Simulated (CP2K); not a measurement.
# PM6 run of CdHSBr (SMILES [SH][Cd][Br])

Aim: the energy change on altering one bond length of CdHSBr at PM6, from 2 runs. 

The results are computed with CP2K 2026.2.

3 further runs of the same task are left out: 1 that didn't finish, 2 set aside as unsound or not needed.

## Step 1: The molecule

CdHSBr has 4 atoms, charge 0, and is taken as a singlet. SMILES: `[SH][Cd][Br]`. Geometry: a GFN2-xTB relaxation, a rough one for these elements and not checked as a minimum.

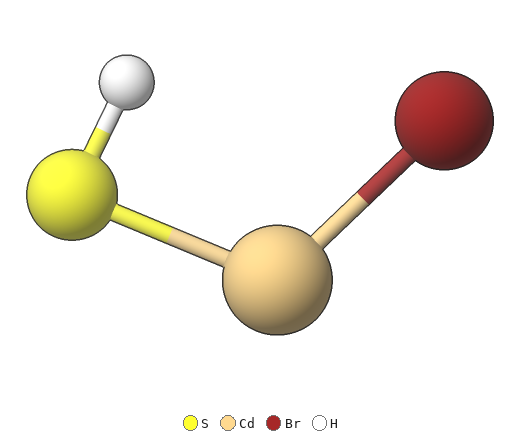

The structure, seen from a chosen angle (sulfur yellow, cadmium orange, bromine red, hydrogen white).

## Step 2: The energy at PM6

Contents of mol.inp:

```
&GLOBAL
    PROJECT mol
    RUN_TYPE ENERGY
    PRINT_LEVEL MEDIUM
&END

&FORCE_EVAL
    METHOD Quickstep
    &DFT
        ! Quickstep
        &QS
            METHOD PM6
            EPS_DEFAULT 1.0E-10
            &SE
                &COULOMB
                    CUTOFF [angstrom] 50
                    RC_RANGE [angstrom] 0
                &END
                &EXCHANGE
                    CUTOFF [angstrom] 50
                    RC_RANGE [angstrom] 0
                &END
            &END
        &END
        ! no periodic images
        &POISSON
            PERIODIC NONE
            POISSON_SOLVER ANALYTIC
        &END
        ! SCF settings
        &SCF
            SCF_GUESS ATOMIC
            EPS_SCF 1.0E-07
            MAX_SCF 150
            ADDED_MOS 2
            &DIAGONALIZATION
                ALGORITHM STANDARD
            &END
            &MIXING
                METHOD DIRECT_P_MIXING
                ALPHA 0.4
            &END
            &SMEAR ON
                METHOD FERMI_DIRAC
                ELECTRONIC_TEMPERATURE [K] 300
            &END
        &END
        &PRINT
            &MOMENTS
                PERIODIC F
                REFERENCE COM
                MAX_MOMENT 1
            &END
            &MO ON
                ENERGIES T
                OCCUPATION_NUMBERS T
                NDIGITS 6
                &EACH
                    QS_SCF 0
                &END
                ADD_LAST NUMERIC
            &END
            &HIRSHFELD OFF
            &END
        &END
    &END
    &SUBSYS
        ! box in angstrom
        &CELL
            ABC 16 14.1 13.5
            PERIODIC NONE
        &END
        &COORD
            S      5.990650     7.311215     6.532310
            Cd     7.750880     6.012355     7.483060
            Br    10.009350     6.830535     6.915320
            H      6.949270     8.087645     6.016940
        &END
    &END
&END
```

Launch:

```sh
$ OMP_NUM_THREADS=1 cp2k.psmp -i mol.inp > mol.out 2>&1
```

Output:

```text
CP2K| version string:                                       CP2K version 2026.2
[...]
 GLOBAL| Method name                                                        CP2K
[...]
 GLOBAL| Run type                                                         ENERGY
[...]
                             - Atoms:                                          4
[...]
                             - Spherical basis functions:                     23
[...]
 Number of electrons:                                                         16
[...]
     1 P_Mix/Diag. 0.40E+00    0.0     0.68154890       -14.1105659092 -1.41E+01
[...]
    26 DIIS/Diag.  0.90E-07    0.0     0.00000008       -16.1688994522 -3.91E-14
  *** SCF run converged in    26 steps ***
  Core-core repulsion energy [eV]:                            349.26457109238856
  Core Hamiltonian energy [eV]:                              -689.67500842830634
  Two-electron integral energy [eV]:                         -199.13538439160115
  Electronic energy [eV]:                                    -789.24270062410687
  Electronic entropic energy:                                  -0.00000000000000
  Fermi energy:                                                -0.09271337223798
  Total energy [eV]:                                         -439.97812953171831
  Atomic reference energy [eV]:                               440.02216200239974
  Heat of formation [kcal/mol]:                                 1.01541297675671
[...]
 SE_DIPOLE| Moment [Debye]          0.65214482       4.80072943      -3.46791235
 SE_DIPOLE| Derivative [a.u.]       0.00000000       0.00000000       0.00000000
 ENERGY| Total FORCE_EVAL ( QS ) energy [hartree]            -16.168899452194168
[...]
```

Wall time 0.32 s (1 thread of Arm Neoverse V1, shared host).

## Step 3: The distorted shape, same level

Contents of mol.inp:

```
&FORCE_EVAL
  METHOD QS
  &DFT
    # Quickstep
    &QS
      METHOD PM6
      EPS_DEFAULT 1.0E-10
      &SE
        &COULOMB
          CUTOFF [angstrom] 50
          RC_RANGE [angstrom] 0
        &END COULOMB
        &EXCHANGE
          CUTOFF [angstrom] 50
          RC_RANGE [angstrom] 0
        &END EXCHANGE
      &END SE
    &END QS
    &POISSON
      PERIODIC NONE
      POISSON_SOLVER ANALYTIC
    &END POISSON
    # self-consistent field
    &SCF
      SCF_GUESS ATOMIC
      EPS_SCF 1.0E-07
      MAX_SCF 150
      ADDED_MOS 2
      &DIAGONALIZATION
        ALGORITHM STANDARD
      &END DIAGONALIZATION
      &MIXING
        METHOD DIRECT_P_MIXING
        ALPHA 0.4
      &END MIXING
      &SMEAR ON
        METHOD FERMI_DIRAC
        ELECTRONIC_TEMPERATURE [K] 300
      &END SMEAR
    &END SCF
    &PRINT
      &MOMENTS
        PERIODIC F
        REFERENCE COM
        MAX_MOMENT 1
      &END MOMENTS
      &MO ON
        ENERGIES T
        OCCUPATION_NUMBERS T
        NDIGITS 6
        &EACH
          QS_SCF 0
        &END EACH
        ADD_LAST NUMERIC
      &END MO
      &HIRSHFELD OFF
      &END HIRSHFELD
    &END PRINT
  &END DFT
  # structure
  &SUBSYS
    &CELL
      ABC 16 14.2 13.6
      PERIODIC NONE
    &END CELL
    &COORD
      S      5.990650     7.283580     6.633842
      Cd     7.750880     5.984720     7.584592
      Br    10.009350     6.802900     7.016852
      H      7.140976     8.215280     6.015408
    &END COORD
  &END SUBSYS
&END FORCE_EVAL

&GLOBAL
  PROJECT mol
  RUN_TYPE ENERGY
  PRINT_LEVEL MEDIUM
&END GLOBAL
```

Launch:

```sh
$ OMP_NUM_THREADS=1 cp2k.psmp -i mol.inp -o mol.out
```

Output:

```text
CP2K| version string:                                       CP2K version 2026.2
[...]
 GLOBAL| Method name                                                        CP2K
[...]
 GLOBAL| Run type                                                         ENERGY
[...]
                             - Atoms:                                          4
[...]
                             - Spherical basis functions:                     23
[...]
 Number of electrons:                                                         16
[...]
     1 P_Mix/Diag. 0.40E+00    0.0     0.67600448       -14.1886187637 -1.42E+01
[...]
    42 DIIS/Diag.  0.97E-07    0.0     0.00000010       -16.1494163948 -3.55E-14
  *** SCF run converged in    42 steps ***
  Core-core repulsion energy [eV]:                            342.77802587055908
  Core Hamiltonian energy [eV]:                              -688.58535203841814
  Two-electron integral energy [eV]:                         -187.28128482351195
  Electronic energy [eV]:                                    -782.22599445017420
  Electronic entropic energy:                                  -0.00000000000000
  Fermi energy:                                                -0.09262985717413
  Total energy [eV]:                                         -439.44796857961506
  Atomic reference energy [eV]:                               440.02216200239974
  Heat of formation [kcal/mol]:                                13.24121593998672
[...]
 SE_DIPOLE| Moment [Debye]          0.41834528       4.46662826      -3.24214876
 SE_DIPOLE| Derivative [a.u.]       0.00000000       0.00000000       0.00000000
 ENERGY| Total FORCE_EVAL ( QS ) energy [hartree]            -16.149416394849567
[...]
```

It took 0.36 s on 1 thread of Arm Neoverse V1, shared host.

## Step 4: Summary of results

Level: PM6.

| quantity | value |
| --- | --- |
| first shape: total energy | -16.16890 Eh |
| first shape: dipole moment | 5.96 D |
| first shape: HOMO energy | -8.95 eV |
| first shape: LUMO energy | -1.63 eV |
| first shape: HOMO–LUMO gap | 7.32 eV |
| first shape: heat of formation | 1.0 kcal/mol |
| distorted shape: total energy | -16.14942 Eh |
| distorted shape: dipole moment | 5.54 D |
| distorted shape: HOMO energy | -8.93 eV |
| distorted shape: LUMO energy | -1.62 eV |
| distorted shape: HOMO–LUMO gap | 7.30 eV |
| distorted shape: heat of formation | 13.2 kcal/mol |
| energy change with the S1–H4 bond stretched from 1.337 to 1.604 Å | 0.530 eV |

With the S1–H4 bond stretched from 1.337 to 1.604 Å the energy rises by 0.53 eV (12.2 kcal/mol). The first shape isn't relaxed at this level, so the change isn't measured from a minimum.
